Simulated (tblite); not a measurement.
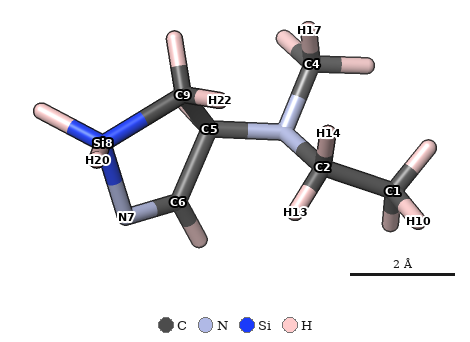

Figure 1. The starting structure (stick view, seen at a tilt; atoms are numbered from 1 in the order of the input).

C$_{6}$H$_{14}$N$_{2}$Si: geometry relaxation (part 1 of 3)

C$_{6}$H$_{14}$N$_{2}$Si, computed with GFN2-xTB geometry optimisation, gas phase (tblite 0.8.0).

It belongs to a series of runs on one base structure; here: H on N replaced by C2H5.

### Input file
```
{"job": {"kind": "relax", "xc": "GFN2-xTB", "basis": "xTB"}, "charge": 0, "multiplicity": 1}
C     -2.660200     0.550900    -0.994400
C     -1.257500     0.664200    -0.444700
N     -0.681400    -0.663600    -0.098200
C     -1.291200    -1.198500     1.111100
C      0.782500    -0.684200     0.003700
C      1.418100    -0.385300    -1.359800
N      2.541700     0.274900    -1.456200
Si     3.071400     0.713300     0.171500
C      1.444000     0.280500     0.991500
H     -3.011500     1.535700    -1.333000
H     -3.385500     0.205300    -0.242200
H     -2.709300    -0.133200    -1.846500
H     -0.654500     1.148000    -1.199800
H     -1.250700     1.329000     0.430300
H     -2.372400    -1.340500     1.005700
H     -0.882000    -2.196200     1.354600
H     -1.118500    -0.558300     1.992400
H      1.092800    -1.720000     0.218500
H      0.942600    -0.791300    -2.256200
H      3.395300     2.152700     0.256800
H      4.148000    -0.198400     0.595000
H      0.866500     1.209700     1.121300
H      1.567000    -0.167600     1.988800
```

The first line tells a small driver script what to run in tblite; the rest is the geometry in Å.

Run on 1 CPU thread, shared host.

Run as:
```bash
OMP_NUM_THREADS=1 python <driver script> task.json out
```

### Output
```
step      E/eV     max force
  0    -749.52241    2.914
  1    -749.62563    2.368
  2    -749.66988    0.394
  3    -749.68518    0.341
  4    -749.70876    0.255
  5    -749.71553    0.212
  6    -749.72318    0.146
  7    -749.72651    0.156
  8    -749.72968    0.124
  9    -749.73136    0.090
 10    -749.73274    0.076
 11    -749.73415    0.117
 12    -749.73585    0.133
 13    -749.73739    0.097
 14    -749.73856    0.105
 15    -749.73947    0.105
 16    -749.74036    0.104
 17    -749.74115    0.076
 18    -749.74179    0.054
 19    -749.74238    0.071
 20    -749.74310    0.095
 21    -749.74398    0.097
 22    -749.74488    0.068
 23    -749.74567    0.057
 24    -749.74634    0.062
 25    -749.74696    0.065
 26    -749.74750    0.049
 27    -749.74795    0.049
 28    -749.74838    0.042
 29    -749.74884    0.057
 30    -749.74934    0.061
 31    -749.74982    0.049
 32    -749.75025    0.049
 33    -749.75068    0.049
 34    -749.75119    0.050
 35    -749.75178    0.065
 36    -749.75243    0.070
 37    -749.75310    0.065
 38    -749.75373    0.062
 39    -749.75431    0.053
 40    -749.75484    0.054
 41    -749.75530    0.047
 42    -749.75567    0.043
 43    -749.75599    0.042
 44    -749.75627    0.038
 45    -749.75650    0.028
 46    -749.75667    0.028
 47    -749.75680    0.029
 48    -749.75695    0.033
 49    -749.75713    0.037
 50    -749.75732    0.033
 51    -749.75751    0.029
 52    -749.75770    0.032
 53    -749.75793    0.052
 54    -749.75822    0.061
 55    -749.75851    0.046
 56    -749.75871    0.030
 57    -749.75887    0.034
 58    -749.75904    0.034
 59    -749.75926    0.035
 60    -749.75949    0.029
 61    -749.75968    0.027
 62    -749.75984    0.029
 63    -749.76001    0.034
 64    -749.76021    0.036
 65    -749.76043    0.028
 66    -749.76064    0.033
 67    -749.76087    0.035
 68    -749.76112    0.041
 69    -749.76138    0.043
 70    -749.76160    0.029
 71    -749.76177    0.028
 72    -749.76190    0.025
 73    -749.76202    0.027
 74    -749.76212    0.026
 75    -749.76223    0.023
 76    -749.76235    0.028
 77    -749.76252    0.030
 78    -749.76269    0.027
 79    -749.76285    0.021
 80    -749.76298    0.023
 81    -749.76312    0.025
 82    -749.76329    0.029
 83    -749.76346    0.025
 84    -749.76359    0.023
 85    -749.76368    0.022
 86    -749.76377    0.021
 87    -749.76386    0.018
 88    -749.76392    0.016
 89    -749.76397    0.011
 90    -749.76401    0.014
 91    -749.76405    0.013
 92    -749.76408    0.010
 93    -749.76410    0.011
 94    -749.76411    0.010
```

### Trajectory as extended XYZ (Å, eV, eV/Å), 21 of the 95 frames kept, from step=0 to step=94
```
23
Properties=species:S:1:pos:R:3:forces:R:3 step=0 energy=-749.52241
C    -2.6602    0.5509   -0.9944   -0.9000  -0.0040  -0.0690
C    -1.2575    0.6642   -0.4447    0.3850  -0.6940   0.4600
N    -0.6814   -0.6636   -0.0982   -0.1240   0.3040   0.1410
C    -1.2912   -1.1985    1.1111    0.0240  -0.3820   0.2830
C     0.7825   -0.6842    0.0037   -0.2380   0.5380  -0.9750
C     1.4181   -0.3853   -1.3598    1.9050   1.0180  -0.0220
N     2.5417    0.2749   -1.4562   -2.4450  -1.4120   0.7210
Si    3.0714    0.7133    0.1715    0.7670   0.3360  -0.5950
C     1.4440    0.2805    0.9915   -0.2410   0.0190   0.8990
H    -3.0115    1.5357   -1.3330    0.1990  -0.2520   0.0820
H    -3.3855    0.2053   -0.2422    0.3330   0.0630  -0.2160
H    -2.7093   -0.1332   -1.8465    0.1380   0.1010   0.2070
H    -0.6545    1.1480   -1.1998    0.4870  -0.1110  -0.2780
H    -1.2507    1.3290    0.4303   -0.1390   0.0150   0.1430
H    -2.3724   -1.3405    1.0057    0.2430   0.1990  -0.2180
H    -0.8820   -2.1962    1.3546    0.0100   0.4210  -0.2940
H    -1.1185   -0.5583    1.9924   -0.0390   0.0200  -0.0790
H     1.0928   -1.7200    0.2185   -0.1800   0.1530   0.0670
H     0.9426   -0.7913   -2.2562    0.1420   0.2060   0.2560
H     3.3953    2.1527    0.2568   -0.0030  -0.3780  -0.0590
H     4.1480   -0.1984    0.5950   -0.0930   0.2050  -0.0690
H     0.8665    1.2097    1.1213   -0.0280  -0.4820  -0.0730
H     1.5670   -0.1676    1.9888   -0.2010   0.1170  -0.3140
23
Properties=species:S:1:pos:R:3:forces:R:3 step=5 energy=-749.71553
C    -2.6703    0.5468   -0.9915   -0.0200  -0.0090  -0.0090
C    -1.2525    0.6472   -0.4349    0.0120   0.0390   0.0520
N    -0.6875   -0.6525   -0.0862   -0.0150   0.0740  -0.0210
C    -1.2844   -1.1978    1.1182   -0.0100  -0.0030  -0.0100
C     0.7643   -0.6546   -0.0169   -0.0060   0.0140   0.1410
C     1.4129   -0.3812   -1.3447    0.0560   0.1480  -0.0740
N     2.5036    0.2457   -1.4239    0.0650  -0.0400  -0.1520
Si    3.0928    0.7209    0.1501   -0.1030  -0.0460   0.1300
C     1.4514    0.2804    1.0016   -0.1480   0.0040   0.1520
H    -2.9969    1.5286   -1.3294    0.0390  -0.0140   0.0140
H    -3.3773    0.2004   -0.2416    0.0420  -0.0060  -0.0010
H    -2.6993   -0.1342   -1.8365    0.0330  -0.0560  -0.0050
H    -0.6193    1.1090   -1.1995    0.0720  -0.1170   0.0490
H    -1.2663    1.3231    0.4391   -0.0320   0.0110  -0.0110
H    -2.3558   -1.3205    0.9787   -0.0150   0.0290  -0.0660
H    -0.8649   -2.1810    1.3279    0.0630   0.0180  -0.0530
H    -1.1225   -0.5546    1.9937   -0.0020   0.0230   0.0720
H     1.0642   -1.6848    0.2146   -0.0510  -0.1200   0.0350
H     0.9530   -0.7723   -2.2426   -0.1140  -0.0110  -0.0730
H     3.4052    2.1354    0.2420    0.0860   0.0800  -0.1000
H     4.1516   -0.1803    0.5842    0.1280   0.0090  -0.0290
H     0.8492    1.1795    1.1223   -0.0370   0.0240   0.0350
H     1.5442   -0.1762    1.9856   -0.0430  -0.0500  -0.0770
23
Properties=species:S:1:pos:R:3:forces:R:3 step=9 energy=-749.73136
C    -2.6668    0.5431   -0.9926    0.0430  -0.0030  -0.0050
C    -1.2522    0.6492   -0.4299    0.0270   0.0080  -0.0060
N    -0.6889   -0.6444   -0.0800    0.0040  -0.0180   0.0020
C    -1.2842   -1.1936    1.1193   -0.0060  -0.0020   0.0010
C     0.7607   -0.6502   -0.0130   -0.0040  -0.0250  -0.0320
C     1.4081   -0.3685   -1.3493    0.0150  -0.0540   0.0260
N     2.5100    0.2386   -1.4270   -0.0440   0.0150   0.0770
Si    3.0850    0.7178    0.1602    0.0310   0.0080  -0.0110
C     1.4380    0.2819    1.0122    0.0300  -0.0050  -0.0320
H    -2.9884    1.5261   -1.3282   -0.0090  -0.0130  -0.0300
H    -3.3704    0.1972   -0.2399    0.0130   0.0020  -0.0090
H    -2.6908   -0.1436   -1.8339    0.0200  -0.0140   0.0030
H    -0.5989    1.0832   -1.1914   -0.0070   0.0690   0.0030
H    -1.2755    1.3276    0.4414    0.0070   0.0440  -0.0260
H    -2.3538   -1.3122    0.9625   -0.0050  -0.0320   0.0300
H    -0.8515   -2.1741    1.3129   -0.0270  -0.0070   0.0250
H    -1.1258   -0.5542    2.0019   -0.0270  -0.0330   0.0020
H     1.0471   -1.6883    0.2174    0.0100   0.0120  -0.0200
H     0.9377   -0.7641   -2.2448   -0.0380   0.0650   0.0190
H     3.4208    2.1365    0.2189    0.0080  -0.0530  -0.0720
H     4.1708   -0.1701    0.5750   -0.0020   0.0550  -0.0230
H     0.8341    1.1804    1.1329   -0.0070  -0.0090   0.0590
H     1.5301   -0.1914    1.9854   -0.0320  -0.0110   0.0200
23
Properties=species:S:1:pos:R:3:forces:R:3 step=14 energy=-749.73856
C    -2.6556    0.5407   -0.9968   -0.0210   0.0040  -0.0170
C    -1.2448    0.6558   -0.4294   -0.0170   0.0100  -0.0060
N    -0.6895   -0.6411   -0.0764   -0.0080   0.0210   0.0340
C    -1.2879   -1.1953    1.1200   -0.0180  -0.0100   0.0150
C     0.7582   -0.6539   -0.0105   -0.0050   0.0080   0.0150
C     1.4048   -0.3718   -1.3440   -0.0690   0.0790  -0.0030
N     2.5039    0.2386   -1.4165    0.0110  -0.0200  -0.0470
Si    3.0830    0.7162    0.1661   -0.0050   0.0000  -0.0270
C     1.4350    0.2783    1.0177    0.0060  -0.0340   0.0380
H    -2.9854    1.5181   -1.3399    0.0040   0.0000  -0.0400
H    -3.3592    0.1967   -0.2434    0.0090  -0.0020   0.0020
H    -2.6764   -0.1541   -1.8314    0.0330  -0.0060  -0.0050
H    -0.5897    1.0952   -1.1865    0.0020   0.0090  -0.0110
H    -1.2756    1.3441    0.4338    0.0170  -0.0150   0.0220
H    -2.3567   -1.3203    0.9645   -0.0170  -0.0150  -0.0040
H    -0.8542   -2.1752    1.3146   -0.0090  -0.0110  -0.0020
H    -1.1371   -0.5636    2.0088   -0.0070   0.0090  -0.0070
H     1.0437   -1.6926    0.2145    0.0090  -0.0040   0.0230
H     0.9156   -0.7374   -2.2417    0.0100   0.0070   0.0080
H     3.4339    2.1280    0.1780   -0.0150   0.0420  -0.0240
H     4.1871   -0.1497    0.5645    0.0190  -0.0210   0.0270
H     0.8279    1.1736    1.1563    0.0180  -0.0210  -0.0320
H     1.5144   -0.2034    1.9876    0.0520  -0.0310   0.0430
23
Properties=species:S:1:pos:R:3:forces:R:3 step=19 energy=-749.74238
C    -2.6509    0.5408   -1.0029    0.0130  -0.0020   0.0020
C    -1.2432    0.6619   -0.4282    0.0010  -0.0030   0.0220
N    -0.6920   -0.6361   -0.0680    0.0050   0.0000  -0.0160
C    -1.2953   -1.1975    1.1233    0.0000   0.0110  -0.0100
C     0.7554   -0.6538   -0.0047    0.0080   0.0110   0.0290
C     1.3909   -0.3576   -1.3408    0.0330  -0.0470   0.0060
N     2.4987    0.2363   -1.4176   -0.0180   0.0270  -0.0030
Si    3.0849    0.7153    0.1619   -0.0090  -0.0060   0.0220
C     1.4411    0.2685    1.0280    0.0190   0.0090  -0.0100
H    -2.9838    1.5130   -1.3592    0.0090  -0.0180  -0.0090
H    -3.3522    0.1970   -0.2469   -0.0140   0.0140  -0.0300
H    -2.6592   -0.1619   -1.8315    0.0110  -0.0030   0.0070
H    -0.5865    1.1029   -1.1848    0.0000  -0.0350   0.0240
H    -1.2723    1.3500    0.4354   -0.0190  -0.0020   0.0080
H    -2.3634   -1.3293    0.9650   -0.0010   0.0130  -0.0110
H    -0.8593   -2.1776    1.3152    0.0000   0.0140  -0.0040
H    -1.1473   -0.5668    2.0125   -0.0230   0.0010   0.0200
H     1.0434   -1.6932    0.2162   -0.0150   0.0000  -0.0240
H     0.9016   -0.7197   -2.2389   -0.0390   0.0130  -0.0030
H     3.4332    2.1307    0.1489   -0.0340  -0.0070   0.0010
H     4.1965   -0.1416    0.5660   -0.0120   0.0000   0.0080
H     0.8318    1.1631    1.1627    0.0410  -0.0130   0.0260
H     1.5231   -0.2171    1.9988    0.0430   0.0200  -0.0530
23
Properties=species:S:1:pos:R:3:forces:R:3 step=24 energy=-749.74634
C    -2.6415    0.5390   -1.0107   -0.0030  -0.0120  -0.0060
C    -1.2421    0.6667   -0.4186    0.0050  -0.0020  -0.0120
N    -0.6922   -0.6297   -0.0573    0.0030  -0.0040   0.0250
C    -1.3045   -1.1955    1.1259    0.0060  -0.0080   0.0160
C     0.7555   -0.6537    0.0035   -0.0070  -0.0250  -0.0320
C     1.3820   -0.3538   -1.3369   -0.0300   0.0300  -0.0010
N     2.4875    0.2432   -1.4204    0.0030  -0.0330  -0.0060
Si    3.0872    0.7138    0.1573    0.0200   0.0100  -0.0580
C     1.4557    0.2593    1.0331   -0.0070   0.0050  -0.0180
H    -2.9762    1.5021   -1.3876    0.0330   0.0160   0.0000
H    -3.3537    0.2029   -0.2630   -0.0310  -0.0030  -0.0010
H    -2.6328   -0.1742   -1.8297    0.0000  -0.0220  -0.0060
H    -0.5796    1.0984   -1.1731    0.0260   0.0480   0.0110
H    -1.2775    1.3553    0.4441   -0.0190   0.0020  -0.0060
H    -2.3711   -1.3323    0.9581    0.0130   0.0190  -0.0210
H    -0.8652   -2.1740    1.3143   -0.0010  -0.0140   0.0270
H    -1.1698   -0.5703    2.0220   -0.0050   0.0000  -0.0090
H     1.0366   -1.6965    0.2116    0.0030  -0.0220   0.0150
H     0.8710   -0.6952   -2.2323    0.0140  -0.0080   0.0150
H     3.4149    2.1328    0.1180   -0.0030   0.0090   0.0300
H     4.2017   -0.1340    0.5722   -0.0060   0.0090  -0.0180
H     0.8516    1.1525    1.1822   -0.0180   0.0300   0.0420
H     1.5579   -0.2300    1.9976    0.0050  -0.0260   0.0130
23
Properties=species:S:1:pos:R:3:forces:R:3 step=28 energy=-749.74838
C    -2.6369    0.5355   -1.0163    0.0140   0.0040  -0.0100
C    -1.2407    0.6687   -0.4150   -0.0050  -0.0080   0.0160
N    -0.6914   -0.6269   -0.0491    0.0040  -0.0040  -0.0150
C    -1.3079   -1.1961    1.1296   -0.0060   0.0080  -0.0040
C     0.7549   -0.6562    0.0063    0.0110   0.0320   0.0220
C     1.3727   -0.3489   -1.3351    0.0130  -0.0280  -0.0170
N     2.4818    0.2401   -1.4261    0.0000  -0.0020  -0.0110
Si    3.0891    0.7149    0.1458   -0.0230   0.0070   0.0230
C     1.4622    0.2562    1.0339    0.0140   0.0000   0.0250
H    -2.9635    1.4982   -1.4024    0.0160  -0.0080  -0.0120
H    -3.3604    0.2066   -0.2740    0.0270   0.0120  -0.0210
H    -2.6196   -0.1852   -1.8293   -0.0110   0.0010   0.0000
H    -0.5713    1.1062   -1.1623   -0.0230   0.0050   0.0290
H    -1.2857    1.3580    0.4468   -0.0140  -0.0070   0.0060
H    -2.3723   -1.3295    0.9497   -0.0090  -0.0110   0.0010
H    -0.8689   -2.1749    1.3207   -0.0140   0.0110   0.0140
H    -1.1828   -0.5714    2.0266    0.0120   0.0080   0.0110
H     1.0337   -1.7020    0.2112    0.0040   0.0390   0.0030
H     0.8563   -0.6844   -2.2277   -0.0180  -0.0250  -0.0290
H     3.4047    2.1368    0.1095    0.0080   0.0050   0.0190
H     4.2036   -0.1279    0.5705    0.0040   0.0130  -0.0350
H     0.8602    1.1497    1.2024   -0.0040  -0.0380  -0.0060
H     1.5776   -0.2404    1.9944    0.0010  -0.0130  -0.0090
23
Properties=species:S:1:pos:R:3:forces:R:3 step=33 energy=-749.75068
C    -2.6274    0.5326   -1.0274   -0.0040   0.0070  -0.0040
C    -1.2414    0.6697   -0.4060    0.0020   0.0160   0.0000
N    -0.6895   -0.6234   -0.0401   -0.0160  -0.0040   0.0050
C    -1.3133   -1.1937    1.1340    0.0000   0.0040   0.0090
C     0.7559   -0.6522    0.0109   -0.0140  -0.0380  -0.0270
C     1.3646   -0.3510   -1.3378    0.0000   0.0160   0.0130
N     2.4745    0.2363   -1.4351   -0.0090   0.0260   0.0280
Si    3.0850    0.7194    0.1353    0.0250   0.0060  -0.0150
C     1.4722    0.2504    1.0390   -0.0110  -0.0060  -0.0220
H    -2.9419    1.4928   -1.4269   -0.0110   0.0090  -0.0310
H    -3.3613    0.2151   -0.2923   -0.0130   0.0040   0.0150
H    -2.6066   -0.1982   -1.8308    0.0220   0.0060  -0.0150
H    -0.5670    1.1184   -1.1402    0.0170   0.0010  -0.0100
H    -1.3024    1.3567    0.4561   -0.0160  -0.0130   0.0350
H    -2.3758   -1.3290    0.9414    0.0000   0.0040   0.0260
H    -0.8781   -2.1722    1.3334    0.0100   0.0020  -0.0130
H    -1.1949   -0.5695    2.0331   -0.0090   0.0110  -0.0090
H     1.0339   -1.6967    0.2135    0.0120  -0.0340   0.0040
H     0.8368   -0.6825   -2.2276    0.0300  -0.0220   0.0310
H     3.3948    2.1437    0.1082   -0.0030  -0.0100   0.0000
H     4.2079   -0.1158    0.5530    0.0060   0.0100  -0.0360
H     0.8667    1.1358    1.2265   -0.0200   0.0160   0.0090
H     1.6026   -0.2596    1.9899    0.0010  -0.0110   0.0070
23
Properties=species:S:1:pos:R:3:forces:R:3 step=38 energy=-749.75373
C    -2.6165    0.5341   -1.0443    0.0080   0.0070   0.0010
C    -1.2430    0.6760   -0.3931    0.0010  -0.0280  -0.0020
N    -0.6928   -0.6205   -0.0305    0.0120  -0.0060  -0.0020
C    -1.3207   -1.1890    1.1421    0.0000  -0.0060  -0.0030
C     0.7536   -0.6585    0.0145    0.0100   0.0180   0.0360
C     1.3559   -0.3518   -1.3349   -0.0100  -0.0130   0.0040
N     2.4593    0.2456   -1.4398   -0.0220   0.0160  -0.0200
Si    3.0814    0.7280    0.1238   -0.0320   0.0040   0.0250
C     1.4791    0.2398    1.0417    0.0020  -0.0090   0.0290
H    -2.9194    1.4869   -1.4721   -0.0080  -0.0070   0.0210
H    -3.3638    0.2310   -0.3148   -0.0070   0.0120  -0.0470
H    -2.5800   -0.2090   -1.8370    0.0190   0.0050   0.0270
H    -0.5569    1.1351   -1.1109    0.0000   0.0120   0.0410
H    -1.3311    1.3461    0.4817    0.0240  -0.0090  -0.0440
H    -2.3821   -1.3279    0.9458   -0.0080   0.0060   0.0070
H    -0.8849   -2.1663    1.3451    0.0170   0.0060   0.0050
H    -1.2119   -0.5602    2.0391    0.0150   0.0000   0.0010
H     1.0375   -1.7029    0.2160   -0.0560  -0.0070  -0.0250
H     0.8266   -0.6944   -2.2180    0.0150  -0.0120  -0.0230
H     3.3834    2.1520    0.1079   -0.0060   0.0330  -0.0060
H     4.2213   -0.0969    0.5087    0.0180  -0.0170  -0.0090
H     0.8680    1.1165    1.2580    0.0190  -0.0200  -0.0200
H     1.6322   -0.2867    1.9810   -0.0100   0.0140   0.0040
23
Properties=species:S:1:pos:R:3:forces:R:3 step=42 energy=-749.75567
C    -2.6063    0.5358   -1.0566    0.0020  -0.0100  -0.0080
C    -1.2433    0.6760   -0.3840   -0.0020   0.0290   0.0030
N    -0.6939   -0.6204   -0.0229   -0.0120   0.0210   0.0090
C    -1.3260   -1.1865    1.1483    0.0100   0.0040   0.0050
C     0.7527   -0.6619    0.0212   -0.0180  -0.0190  -0.0340
C     1.3471   -0.3534   -1.3322    0.0090  -0.0010  -0.0090
N     2.4429    0.2564   -1.4441    0.0000   0.0120   0.0170
Si    3.0766    0.7357    0.1172    0.0040   0.0070  -0.0090
C     1.4868    0.2300    1.0475   -0.0050  -0.0230  -0.0130
H    -2.9039    1.4823   -1.5006    0.0280   0.0130   0.0090
H    -3.3699    0.2441   -0.3409   -0.0080  -0.0160   0.0000
H    -2.5554   -0.2175   -1.8370    0.0040  -0.0140  -0.0230
H    -0.5478    1.1492   -1.0819    0.0130  -0.0060  -0.0160
H    -1.3464    1.3380    0.4926    0.0130   0.0210   0.0270
H    -2.3876   -1.3251    0.9496    0.0170  -0.0060   0.0010
H    -0.8861   -2.1611    1.3547   -0.0090  -0.0050   0.0160
H    -1.2215   -0.5539    2.0436    0.0200  -0.0090  -0.0010
H     1.0265   -1.7104    0.2126   -0.0150  -0.0090   0.0040
H     0.8217   -0.7049   -2.2147   -0.0020  -0.0030   0.0060
H     3.3708    2.1635    0.1060   -0.0170  -0.0060   0.0000
H     4.2311   -0.0857    0.4756   -0.0290   0.0140  -0.0110
H     0.8735    1.1007    1.2774    0.0060   0.0030  -0.0060
H     1.6536   -0.3042    1.9789   -0.0090   0.0020   0.0330
```

Run time: the GFN2-xTB geometry optimisation behind this (23 atoms in its input) took 0.92 s on one thread of Arm Neoverse V1, with a peak memory of 0.18 GiB. The machine was shared, so the time is rough.
